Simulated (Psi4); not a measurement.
# triplet C4H8S2: levels of theory compared

We compute a comparison of 5 runs (UHF/STO-3G, UHF/3-21G, UB3LYP/6-31G*, UHSE06/6-31G*, UTPSSh/6-31G*) of triplet C4H8S2. 

The calculation is run with Psi4 1.11.

1 further run of the same task is left out (set aside as unsound or not needed). Runs told in other sessions of the task aren't counted.

## Step 1: The molecule

The species is C4H8S2 (14 atoms), meant as a triplet with charge 0. SMILES of the parent species: `C1CSCSC1`. The shape is that of a PBE0-D4/def2-TZVP optimisation. This is one conformer, not always the lowest. That shape belongs to the parent species and isn't relaxed for this state.

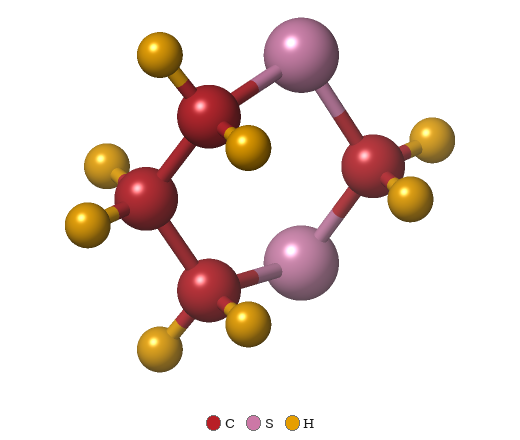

Viewed from a chosen angle; carbon red, sulfur pink, hydrogen amber.

## Step 2: A single-point energy at UHF/STO-3G (run 1)

The input, input.in:

```
memory 2.2 GB

molecule {
  0 3
  C      1.256860     0.040180    -0.196830
  C      0.416360     1.305280    -0.170760
  S     -1.126430     1.188800    -1.099580
  C     -1.858430    -0.204000    -0.228720
  S     -0.906090    -1.728350    -0.288060
  C      0.600660    -1.134640     0.508000
  H      1.481600    -0.230780    -1.231840
  H      2.209460     0.251520     0.304210
  H      0.189930     1.594840     0.861300
  H      0.957770     2.135640    -0.628470
  H     -2.054570     0.070550     0.811470
  H     -2.814020    -0.410640    -0.712050
  H      1.269940    -1.997210     0.521250
  H      0.376950    -0.881190     1.550100
  units angstrom
  symmetry c1
}

set reference uhf
set puream true
set e_convergence 1e-09
set d_convergence 1e-08
set scf_type pk
set maxiter 100

energy_value, wavefunction = energy('hf/STO-3G', return_wfn=True)
oeprop(wavefunction, 'QUADRUPOLE', 'MAYER_INDICES', 'DIPOLE', title='HF')
```

Started as:

```sh
$ psi4 -n 1 input.in input.out
```

input.out:

```text
[...]
  Running in c1 symmetry.
[...]
  Nuclear repulsion =  379.740440734128413
[...]
  Multiplicity = 3
[...]
  Nalpha       = 33
  Nbeta        = 31
[...]
    Number of basis functions: 46
[...]
   @UHF iter   1:  -940.27454817547641   -3.96556e+00   5.13208e-03 ADIIS/DIIS
[...]
   @UHF iter  20:  -940.35762066824770   -1.81899e-12   3.79094e-09 DIIS
[...]
   @S^2 Observed:                2.018333953E+00
[...]
  @UHF Final Energy:  -940.35762066824770
   => Energetics <=
    Nuclear Repulsion Energy =            379.7404407341284127
    One-Electron Energy =               -2058.9415096633847497
    Two-Electron Energy =                 738.8434482610085752
    Total Energy =                       -940.3576206682477050
  UHF NO Occupations:
  HONO-2 :   31  A 1.9963472
  HONO-1 :   32  A 1.0000000
  HONO-0 :   33  A 1.0000000
  LUNO+0 :   34  A 0.0036528
  LUNO+1 :   35  A 0.0028852
[...]
 Multipole Moments:
 ------------------------------------------------------------------------------------
     Multipole            Electronic (a.u.)      Nuclear  (a.u.)        Total (a.u.)
 ------------------------------------------------------------------------------------
 L = 1.  Multiply by 2.5417464519 to convert [e a0] to [Debye]
 Dipole X            :         -4.7769644            5.1357022            0.3587378
 Dipole Y            :         -1.4078407            1.5318893            0.1240485
 Dipole Z            :         -3.7637828            4.1122586            0.3484758
 Magnitude           :                                                    0.5152827
 L = 2.  Multiply by 1.3450342976 to convert [e a0^2] to [Debye ang]
 Quadrupole XX       :       -306.7763640          272.3712786          -34.4050854
 Quadrupole XY       :         -8.9884047            9.0757786            0.0873739
[...]
```

Run time: 2.2 s. Hardware: 1 thread of INTEL XEON PLATINUM 8581C at 2.10GHz (Emerald Rapids), shared host; peak memory 0.19 GiB.

## Step 3: Energy and forces at UHF/3-21G (run 2)

The input, c4h8s2.json:

```json
{
 "schema_name": "qcschema_input",
 "schema_version": 1,
 "molecule": {
  "schema_name": "qcschema_molecule",
  "schema_version": 2,
  "symbols": ["C", "C", "S", "C", "S", "C", "H", "H", "H", "H", "H", "H", "H", "H"],
  "geometry": [2.37512118, 0.0759292, -0.37195479, 0.78680637, 2.46662172, -0.32268963, -2.1286442, 2.24650642, -2.07790505, -3.51192372, -0.38550413, -0.43221816, -1.71226194, -3.26610815, -0.54435451, 1.13508289, -2.14415885, 0.95998087, 2.79981823, -0.436111, -2.32784023, 4.17527428, 0.47530391, 0.57487358, 0.35891568, 3.01381081, 1.62762111, 1.80992299, 4.0357747, -1.18763618, -3.8825746, 0.13332018, 1.53345606, -5.31772711, -0.77599714, -1.34557949, 2.39983879, -3.77417991, 0.98501974, 0.71233226, -1.66520776, 2.92926447],
  "molecular_charge": 0,
  "molecular_multiplicity": 3,
  "fix_symmetry": "c1"
 },
 "driver": "gradient",
 "model": {
  "method": "hf",
  "basis": "3-21G"
 },
 "keywords": {
  "reference": "uhf",
  "puream": true,
  "e_convergence": 1e-09,
  "d_convergence": 1e-08,
  "scf_type": "pk",
  "maxiter": 100,
  "scf_properties": ["WIBERG_LOWDIN_INDICES", "MAYER_INDICES", "LOWDIN_CHARGES"]
 }
}
```

Started as:

```sh
$ psi4 --qcschema c4h8s2.json -n 1 --memory 2200MB
```

stdout:

```text
[...]
  Running in c1 symmetry.
[...]
  Nuclear repulsion =  379.740440818561353
[...]
  Multiplicity = 3
[...]
  Nalpha       = 33
  Nbeta        = 31
[...]
    Number of basis functions: 78
[...]
   @UHF iter   1:  -946.06693248136719    5.02422e-03   3.54590e-03 ADIIS/DIIS
[...]
   @UHF iter  19:  -946.14430351659121   -9.20863e-12   9.86394e-09 DIIS
[...]
   @S^2 Observed:                2.026288726E+00
[...]
  @UHF Final Energy:  -946.14430351659121
   => Energetics <=
    Nuclear Repulsion Energy =            379.7404408185613534
    One-Electron Energy =               -2058.2833690318443587
    Two-Electron Energy =                 732.3986246966917406
    Total Energy =                       -946.1443035165912079
  UHF NO Occupations:
  HONO-2 :   31  A 1.9949692
  HONO-1 :   32  A 1.0000000
  HONO-0 :   33  A 1.0000000
  LUNO+0 :   34  A 0.0050308
  LUNO+1 :   35  A 0.0035516
[...]
 Multipole Moments:
 ------------------------------------------------------------------------------------
     Multipole            Electronic (a.u.)      Nuclear  (a.u.)        Total (a.u.)
 ------------------------------------------------------------------------------------
 L = 1.  Multiply by 2.5417464519 to convert [e a0] to [Debye]
 Dipole X            :         -4.3786135            5.1357022            0.7570887
 Dipole Y            :         -1.2140613            1.5318893            0.3178279
 Dipole Z            :         -3.1753808            4.1122586            0.9368778
 Magnitude           :                                                    1.2457680
[...]
```

It took 4.8 s on 1 thread of INTEL XEON PLATINUM 8581C at 2.10GHz (Emerald Rapids), shared host; peak memory 0.25 GiB.

Run 3 isn't shown in full; the table further down has it.

## Step 4: Energy and gradient at UHSE06/6-31G(d) (spherical functions) (run 4)

The input, job.json:

```json
{
 "schema_name": "qcschema_input",
 "schema_version": 1,
 "molecule": {
  "schema_name": "qcschema_molecule",
  "schema_version": 2,
  "symbols": ["C", "C", "S", "C", "S", "C", "H", "H", "H", "H", "H", "H", "H", "H"],
  "geometry": [2.37512118, 0.0759292, -0.37195479, 0.78680637, 2.46662172, -0.32268963, -2.1286442, 2.24650642, -2.07790505, -3.51192372, -0.38550413, -0.43221816, -1.71226194, -3.26610815, -0.54435451, 1.13508289, -2.14415885, 0.95998087, 2.79981823, -0.436111, -2.32784023, 4.17527428, 0.47530391, 0.57487358, 0.35891568, 3.01381081, 1.62762111, 1.80992299, 4.0357747, -1.18763618, -3.8825746, 0.13332018, 1.53345606, -5.31772711, -0.77599714, -1.34557949, 2.39983879, -3.77417991, 0.98501974, 0.71233226, -1.66520776, 2.92926447],
  "molecular_charge": 0,
  "molecular_multiplicity": 3,
  "fix_symmetry": "c1",
  "fix_com": true,
  "fix_orientation": true
 },
 "driver": "gradient",
 "model": {
  "method": "hse06",
  "basis": "6-31G*"
 },
 "keywords": {
  "reference": "uks",
  "puream": true,
  "e_convergence": 1e-09,
  "d_convergence": 1e-08,
  "scf_type": "pk",
  "dft_radial_points": 99,
  "dft_spherical_points": 590,
  "maxiter": 100,
  "scf_properties": ["MAYER_INDICES", "MULLIKEN_CHARGES", "DIPOLE"]
 }
}
```

Started as:

```sh
$ psi4 --qcschema job.json -n 1 --memory 2200MB
```

stdout:

```text
[...]
  Running in c1 symmetry.
[...]
  Nuclear repulsion =  379.740440818561353
[...]
  Multiplicity = 3
[...]
  Nalpha       = 33
  Nbeta        = 31
[...]
    Number of basis functions: 108
[...]
   @UKS iter   1:  -952.64732984126113    2.79812e-01   7.22365e-03 DIIS/ADIIS
[...]
   @UKS iter  19:  -952.98118080613710    3.63798e-12   8.64919e-09 DIIS
[...]
   @S^2 Observed:                2.007060408E+00
[...]
  @UKS Final Energy:  -952.98118080613710
   => Energetics <=
    Nuclear Repulsion Energy =            379.7404408185613534
    One-Electron Energy =               -2065.1034261890131347
    Two-Electron Energy =                 790.6857568828650074
    DFT Exchange-Correlation Energy =     -58.3039523185504294
    Empirical Dispersion Energy =           0.0000000000000000
    VV10 Nonlocal Energy =                  0.0000000000000000
    Total Energy =                       -952.9811808061371039
  UHF NO Occupations:
  HONO-2 :   31  A 1.9987986
  HONO-1 :   32  A 1.0000000
[...]
 Multipole Moments:
 ------------------------------------------------------------------------------------
     Multipole            Electronic (a.u.)      Nuclear  (a.u.)        Total (a.u.)
 ------------------------------------------------------------------------------------
 L = 1.  Multiply by 2.5417464519 to convert [e a0] to [Debye]
 Dipole X            :         54.3515458          -53.6881774            0.6633684
 Dipole Y            :         15.5178578          -15.2295863            0.2882715
 Dipole Z            :         41.0244587          -40.1682642            0.8561945
 Magnitude           :                                                    1.1208154
[...]
```

It took 2.6 min on 1 thread of INTEL XEON PLATINUM 8581C at 2.10GHz (Emerald Rapids), shared host; peak memory 1.1 GiB.

## Step 5: The energy at UTPSSh/6-31G(d) (spherical functions) (run 5)

The input, c4h8s2.in:

```
memory 2.2 GB

molecule {
  0 3
  C      1.256860     0.040180    -0.196830
  C      0.416360     1.305280    -0.170760
  S     -1.126430     1.188800    -1.099580
  C     -1.858430    -0.204000    -0.228720
  S     -0.906090    -1.728350    -0.288060
  C      0.600660    -1.134640     0.508000
  H      1.481600    -0.230780    -1.231840
  H      2.209460     0.251520     0.304210
  H      0.189930     1.594840     0.861300
  H      0.957770     2.135640    -0.628470
  H     -2.054570     0.070550     0.811470
  H     -2.814020    -0.410640    -0.712050
  H      1.269940    -1.997210     0.521250
  H      0.376950    -0.881190     1.550100
  symmetry c1
  no_reorient
  no_com
}

set basis 6-31G*
set reference uks
set puream true
set e_convergence 1e-09
set d_convergence 1e-08
set scf_type pk
set dft_radial_points 99
set dft_spherical_points 590
set maxiter 100

e, wfn = energy('tpssh', return_wfn=True)
oeprop(wfn, 'MAYER_INDICES', 'MULLIKEN_CHARGES', 'QUADRUPOLE')
```

Started as:

```sh
$ psi4 c4h8s2.in c4h8s2.out -n 1
```

c4h8s2.out:

```text
[...]
  Running in c1 symmetry.
[...]
  Nuclear repulsion =  379.740440734128413
[...]
  Multiplicity = 3
[...]
  Nalpha       = 33
  Nbeta        = 31
[...]
    Number of basis functions: 108
[...]
   @UKS iter   1:  -953.08620465680565    2.53903e-01   7.61149e-03 DIIS/ADIIS
[...]
   @UKS iter  16:  -953.45564046545348   -7.16227e-12   6.61851e-09 DIIS
[...]
   @S^2 Observed:                2.005922802E+00
[...]
  @UKS Final Energy:  -953.45564046545348
   => Energetics <=
    Nuclear Repulsion Energy =            379.7404407341284127
    One-Electron Energy =               -2065.1793635289745907
    Two-Electron Energy =                 800.8532545882868590
    DFT Exchange-Correlation Energy =     -68.8699722588942223
    Empirical Dispersion Energy =           0.0000000000000000
    VV10 Nonlocal Energy =                  0.0000000000000000
    Total Energy =                       -953.4556404654534845
  UHF NO Occupations:
  HONO-2 :   31  A 1.9991494
  HONO-1 :   32  A 1.0000000
[...]
  Mulliken Charges: (a.u.)
   Center  Symbol    Alpha    Beta     Spin     Total
       1     C     3.17783  3.12062  0.05721 -0.29846
       2     C     3.22911  3.22733  0.00178 -0.45644
       3     S     8.37100  7.49668  0.87433  0.13232
       4     C     3.38129  3.22848  0.15281 -0.60977
       5     S     8.37103  7.49665  0.87438  0.13232
       6     C     3.22911  3.22733  0.00178 -0.45644
       7     H     0.40527  0.40272  0.00255  0.19201
       8     H     0.42260  0.41088  0.01173  0.16652
       9     H     0.40987  0.40297  0.00690  0.18715
      10     H     0.39670  0.39454  0.00216  0.20876
      11     H     0.41986  0.40206  0.01780  0.17808
[...]
```

It took 2.4 min on 1 thread of INTEL XEON PLATINUM 8581C at 2.10GHz (Emerald Rapids), shared host; peak memory 1.1 GiB.

## Step 6: Overview of the runs

| run | level | task | integration grid | energy (Eh) | dipole moment (D) | ⟨S²⟩ | wall time |
| --- | --- | --- | --- | --- | --- | --- | --- |
| 1 | UHF/STO-3G | energy | – | -940.357621 | 1.31 | 2.018 | 2.2 s |
| 2 | UHF/3-21G | gradient | – | -946.144304 | 3.17 | 2.026 | 4.8 s |
| 3 | UB3LYP/6-31G* (spherical functions) | gradient | 99 radial × 590 angular | -953.430086 | 2.76 | 2.006 | 71 s |
| 4 | UHSE06/6-31G* (spherical functions) | gradient | 99 radial × 590 angular | -952.981181 | 2.85 | 2.007 | 2.6 min |
| 5 | UTPSSh/6-31G* (spherical functions) | energy | 99 radial × 590 angular | -953.455640 | 2.83 | 2.006 | 2.4 min |

## Step 7: What came out

| quantity | value |
| --- | --- |
| run 5: total energy | -953.45564 Eh |
| run 5: dipole moment | 2.83 D |
| run 5: HOMO energy (highest over α and β) | -0.88 eV |
| run 5: ⟨S²⟩ | 2.006 |

What this shows: The dipole moment (its size) runs from 1.31 D (UHF/STO-3G) to 3.17 D (UHF/3-21G). Totals of different functionals can't be ranked against each other. In run 1 the basis is minimal, so the values are rough. All runs together took 6.3 min, the longest 2.6 min.
